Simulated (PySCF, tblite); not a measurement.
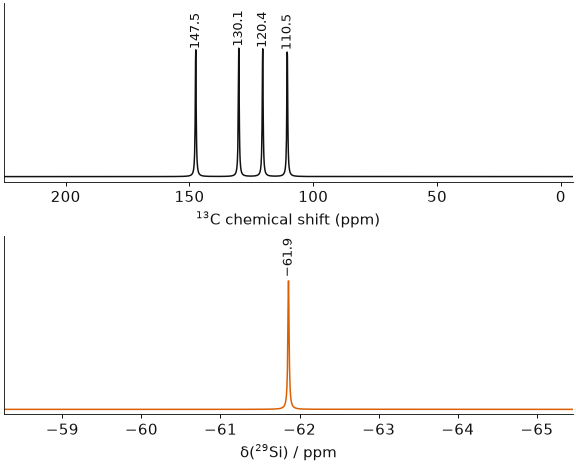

GIAO shifts, PBE0/pcSseg-1 with PySCF, at a GFN2-xTB geometry (a minimum by its frequencies), against TMS for ¹³C and TMS for ²⁹Si computed at the same level. Gas phase, fully decoupled, line heights follow the number of nuclei, widths are arbitrary (no quadrupolar broadening); values of one conformer, averaged over methyl-type rotors and exact or near symmetry.

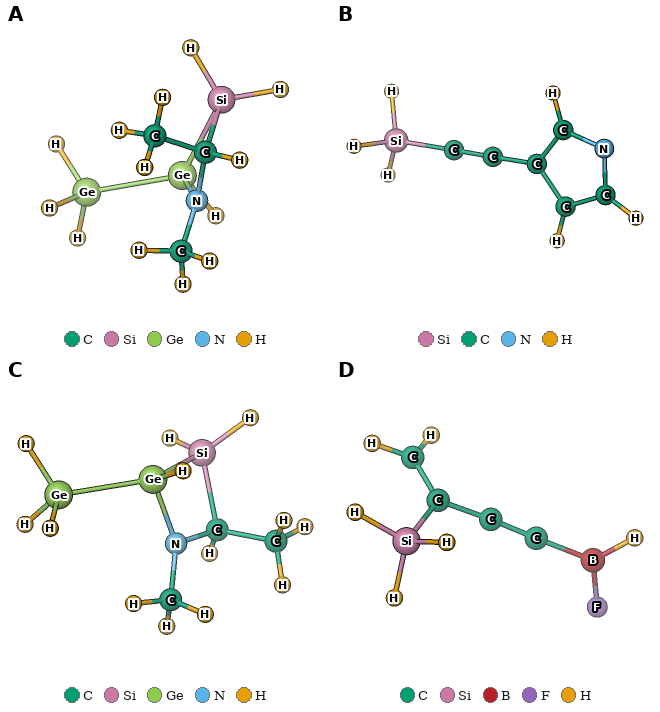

> Which structure fits the spectrum? The candidates are drawn in the second picture. Charge and spin: A neutral singlet; B −1 singlet; C neutral singlet; D neutral singlet.

Structure D, C₄H₆BFSi, SMILES C=C([SiH3])C#CBF. Its ¹³C signals: 147.5 (1 C), 130.1 (1 C), 120.4 (1 C), 110.5 (1 C) ppm. Its ²⁹Si signals: −61.9 (1 Si) ppm.

Caveats: the tight-binding geometry is rougher than a DFT one and adds to the error.
